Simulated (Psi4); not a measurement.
# SiN2H5 (SMILES N[SiH]N): U-wB97M-V/def2-SVPD

Aim: the vertical electron affinity of SiN2H5 at U-wB97M-V/def2-SVPD, from 2 runs. 

Program for the calculation: Psi4 1.11.

1 further run of the same task is left out (set aside as unsound or not needed).

## 1. The molecule

SiN2H5: 8 atoms, total charge 0, spin state doublet. SMILES: `N[SiH]N`. The shape is that of a PBE0-D4/def2-TZVP optimisation. This is one conformer, not always the lowest.

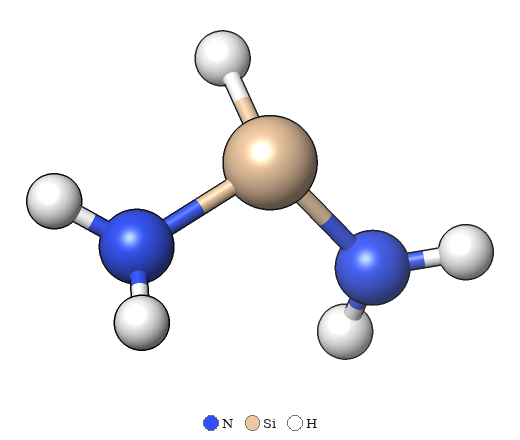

Viewed from a chosen angle; nitrogen blue, silicon light orange, hydrogen white.

## 2. The energy at U-wB97M-V/def2-SVPD

File h5n2si.dat:

```
memory 1.6 GB

molecule {
  0 2
  N     -1.027000     0.622100    -0.768300
  Si     0.527700     0.579900    -0.050700
  N      0.789500    -1.052600     0.425100
  H     -1.817900     0.144500    -0.364600
  H     -1.296600     1.349400    -1.406800
  H      0.716400     1.354100     1.225100
  H      0.730800    -1.794000    -0.255200
  H      1.468900    -1.260500     1.139500
  symmetry c1
}

set globals {
  reference            uks
  puream               true
  e_convergence        1e-09
  d_convergence        1e-08
  scf_type             pk
  dft_radial_points    99
  dft_spherical_points 590
  maxiter              200
}

e_tot = energy("wb97m-v/def2-SVPD")
```

Run with:

```
psi4 -n 1 h5n2si.dat h5n2si.out
```

h5n2si.out:

```text
[...]
  Running in c1 symmetry.
[...]
  Nuclear repulsion =  111.028710907775093
[...]
  Multiplicity = 2
[...]
  Nalpha       = 17
  Nbeta        = 16
[...]
    Number of basis functions: 104
[...]
   @UKS iter   1:  -401.50529143086391   -3.77586e-01   7.35952e-03 DIIS/ADIIS
[...]
   @UKS iter  13:  -401.77071031843559   -3.29692e-12   3.45894e-09 DIIS
[...]
   @S^2 Observed:                7.515385543E-01
[...]
    Orbital Energies [Eh]
    ---------------------
    Alpha Occupied:
       1A    -66.409675     2A    -14.501406     3A    -14.495422
       4A     -5.448941     5A     -3.770017     6A     -3.766526
       7A     -3.765467     8A     -0.973845     9A     -0.948480
      10A     -0.642581    11A     -0.604036    12A     -0.595552
      13A     -0.514945    14A     -0.467076    15A     -0.406178
      16A     -0.366786    17A     -0.250932
    Alpha Virtual:
      18A      0.063292    19A      0.080643    20A      0.110131
      21A      0.136592    22A      0.142417    23A      0.149620
      24A      0.162466    25A      0.178657    26A      0.193027
[...]
  @UKS Final Energy:  -401.77071031843559
   => Energetics <=
    Nuclear Repulsion Energy =            111.0287109077750927
    One-Electron Energy =                -773.2853141054687285
    Two-Electron Energy =                 287.2966271174880148
    DFT Exchange-Correlation Energy =     -26.9445733640303864
    Empirical Dispersion Energy =           0.0000000000000000
    VV10 Nonlocal Energy =                  0.1338391258003698
    Total Energy =                       -401.7707103184355901
[...]
 Multipole Moments:
 ------------------------------------------------------------------------------------
     Multipole            Electronic (a.u.)      Nuclear  (a.u.)        Total (a.u.)
 ------------------------------------------------------------------------------------
 L = 1.  Multiply by 2.5417464519 to convert [e a0] to [Debye]
 Dipole X            :          0.8521661           -1.0399584           -0.1877923
 Dipole Y            :          0.6167616           -0.9494806           -0.3327190
 Dipole Z            :         -0.8334383            0.7702429           -0.0631954
 Magnitude           :                                                    0.3872487
[...]
```

Wall time 2.2 min (1 thread of AMD EPYC 9R45 (Zen 5), shared host); peak memory 0.84 GiB.

## 3. The singlet anion at the same level

File calc.inp:

```
memory 1600 MB

molecule mol {
  -1 1
  N     -1.027000     0.622100    -0.768300
  Si     0.527700     0.579900    -0.050700
  N      0.789500    -1.052600     0.425100
  H     -1.817900     0.144500    -0.364600
  H     -1.296600     1.349400    -1.406800
  H      0.716400     1.354100     1.225100
  H      0.730800    -1.794000    -0.255200
  H      1.468900    -1.260500     1.139500
  symmetry c1
}

set globals {
  basis                def2-SVPD
  reference            rks
  puream               true
  e_convergence        1e-09
  d_convergence        1e-08
  scf_type             pk
  dft_radial_points    99
  dft_spherical_points 590
}

energy("wb97m-v")
```

Run with:

```
psi4 calc.inp calc.out -n 1
```

calc.out:

```text
[...]
  Running in c1 symmetry.
[...]
  Nuclear repulsion =  111.028710907775093
[...]
  Multiplicity = 1
[...]
  Nalpha       = 17
  Nbeta        = 17
[...]
    Number of basis functions: 104
[...]
   @RKS iter   1:  -401.38362692197552   -2.55922e-01   8.26864e-03 DIIS/ADIIS
[...]
   @RKS iter  14:  -401.76383416390269   -3.65503e-11   6.86267e-09 DIIS
[...]
    Orbital Energies [Eh]
    ---------------------
    Doubly Occupied:
       1A    -66.158650     2A    -14.299550     3A    -14.296079
       4A     -5.199914     5A     -3.519128     6A     -3.518131
       7A     -3.515036     8A     -0.774357     9A     -0.751623
      10A     -0.430662    11A     -0.409874    12A     -0.398971
      13A     -0.311278    14A     -0.247661    15A     -0.198148
      16A     -0.166858    17A      0.006871
[...]
  @RKS Final Energy:  -401.76383416390269
   => Energetics <=
    Nuclear Repulsion Energy =            111.0287109077750927
    One-Electron Energy =                -780.3443495291712679
    Two-Electron Energy =                 294.4570572013832361
    DFT Exchange-Correlation Energy =     -27.0412797055849765
    Empirical Dispersion Energy =           0.0000000000000000
    VV10 Nonlocal Energy =                  0.1360269616952372
    Total Energy =                       -401.7638341639026862
[...]
 Multipole Moments:
 ------------------------------------------------------------------------------------
     Multipole            Electronic (a.u.)      Nuclear  (a.u.)        Total (a.u.)
 ------------------------------------------------------------------------------------
 L = 1.  Multiply by 2.5417464519 to convert [e a0] to [Debye]
 Dipole X            :         -0.0057428           -1.0399584           -1.0457012
 Dipole Y            :         -0.3872334           -0.9494806           -1.3367141
 Dipole Z            :         -0.4127773            0.7702429            0.3574656
 Magnitude           :                                                    1.7343809
[...]
```

Run time: 2.1 min. Hardware: 1 thread of AMD EPYC 9R45 (Zen 5), shared host; peak memory 0.84 GiB.

## 4. Summary of results

Level: U-wB97M-V/def2-SVPD.

| quantity | value |
| --- | --- |
| doublet SiN2H5: total energy | -401.77071 Eh |
| doublet SiN2H5: dipole moment | 0.98 D |
| doublet SiN2H5: HOMO energy (highest over α and β) | -6.83 eV |
| doublet SiN2H5: LUMO energy (lowest over α and β) | 0.11 eV |
| doublet SiN2H5: ⟨S²⟩ | 0.752 |
| singlet anion: total energy | -401.76383 Eh |
| singlet anion: HOMO energy | 0.19 eV |
| singlet anion: LUMO energy | 6.05 eV |
| singlet anion: HOMO–LUMO gap (to an unbound level, set by the basis) | 5.86 eV |
| vertical electron affinity (to the singlet anion) | -0.187 eV |

What this shows: The anion lies 0.19 eV (18.1 kJ/mol) above the neutral: the electron isn't bound at this level, and such a value depends on the basis. The HOMO (singlet anion) lies at positive energy, 0.19 eV; only total energies tell whether the electron is bound.
